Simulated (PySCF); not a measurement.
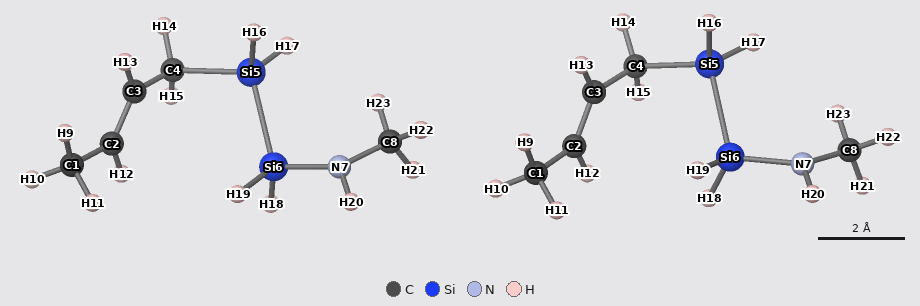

Two geometries of C$_{5}$H$_{15}$NSi$_{2}$, drawn at one scale. One is the start of a relaxation, the other its converged end. The picture is a ball-and-stick view, seen at a tilt.

Theory: PySCF 2.14.0, density-fitted response routines, PBE0-D3(BJ)/def2-SVP geometry optimisation, gas phase. 

Which one is relaxed?

Answer. The right one is the relaxed one. The start comes from GFN2-xTB. Its atoms were then displaced at random by about 0.01 Å. The energy falls by 0.322 eV in 13 geometry steps. The largest move after the best rigid fit is that of H19, 0.85 Å. Largest moves by element: H 0.85 Å, Si 0.47 Å, C 0.33 Å, N 0.11 Å. Among the contacts that change: C3–C4 1.443 → 1.494 Å, Si5–H17 1.459 → 1.501 Å, C4–Si5 1.944 → 1.903 Å, Si6–H18 1.475 → 1.510 Å. Bond angles that change, for instance: Si5–Si6–H19 115.9° → 110.9°, Si5–Si6–H18 111.5° → 106.8°, N7–Si6–H19 101.7° → 106.3°. Among other motions, groups turn about Si5–Si6 by about 20°.

The PBE0-D3(BJ)/def2-SVP geometry optimisation behind this (23 atoms in its input) took 2.3 min of wall time on one thread of AMD EPYC 9R45, with a peak memory of 0.88 GiB. The host was shared with other jobs.
